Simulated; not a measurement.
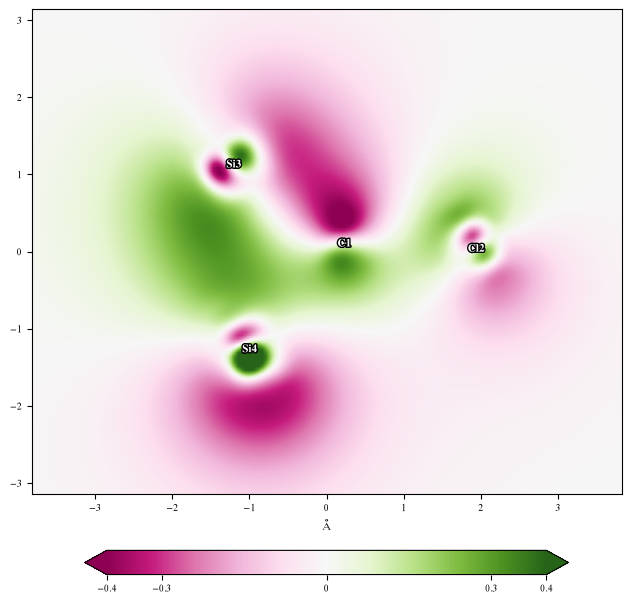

Figure. CClSi$_{2}$ (SMILES ClC1=[Si]=[Si]1) (doublet). The HOMO−1 (α) on the molecular plane (values in Å⁻³ᐟ²; the overall sign is arbitrary).

Geometry: PBE0-D3(BJ)/def2-SVP.

Method: isolated molecule in a Gaussian basis; Kohn-Sham density functional theory, functional PBE0.

Input

```
crystal:
  periodic: [false, false, false]
  atoms:
    - {symbol: C, position_ang: [0.454835, 0.036086, 0.575058]}
    - {symbol: Cl, position_ang: [-0.514904, 1.347079, 0.059071]}
    - {symbol: Si, position_ang: [2.073986, -0.652886, 0.662159]}
    - {symbol: Si, position_ang: [-0.028427, -1.506699, 1.451790]}
basis:
  gaussian:
    orbitals: def2-TZVPD
output: {forces: true, orbitals: {seedname: orbitals}}
magnetization:
  spin_polarized: true
  initial_magnetization: 1
hamiltonian:
  xc: {name: PBE0}
```

Run with:

```sh
dft run input.yaml --threads 1 --pin off --max-ram 2610MiB --events-out events.jsonl --progress --plain --runs-dir runs
```

What is the character of this orbital?

It lies mainly on Si4 (about 50 %), Si3 (about 30 %), C1 (about 15 %) and Cl2 (about 10 %); it is symmetric in the molecular plane (an in-plane orbital: σ, lone-pair or in-plane π type). Its energy is −6.85 eV.

Cost: the run behind this (4 atoms in its input) took 18 s (wall time) on one thread of Arm Neoverse V1. The host was shared, so the time is rough. The program was a development build.
